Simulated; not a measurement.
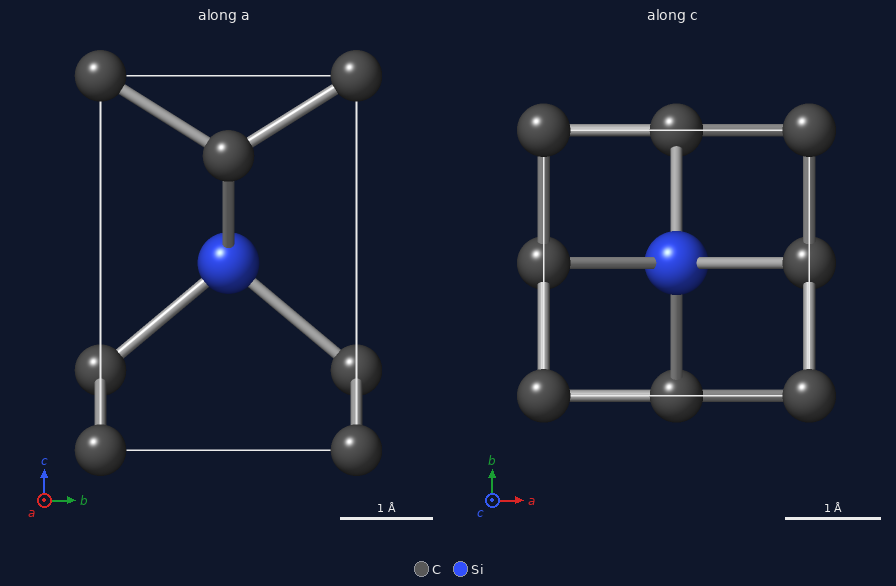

View along the a axis and along the c axis, drawn as a ball-and-stick model. The conventional unit cell is outlined; an atom on or near a face, edge or corner is repeated at each equivalent position.

SiC₃, space group P-4m2 (No. 115), a = 2.80 Å, b = 2.80 Å, c = 4.09 Å, α = 90.00°, β = 90.00°, γ = 90.00°.

Level of theory and settings: difference of finished runs, DFT, r2SCAN, plane waves, PAW, a basis cut at 500 eV.

### Predict the gap.

A semiconductor at this level, with a gap of 1.65 eV.

Its origin is a structure type filled with these elements by a generator (whether the compound takes this form wasn't checked). Earlier steps of the study may have refined or changed the cell and positions. A calculation with the program used it as input.
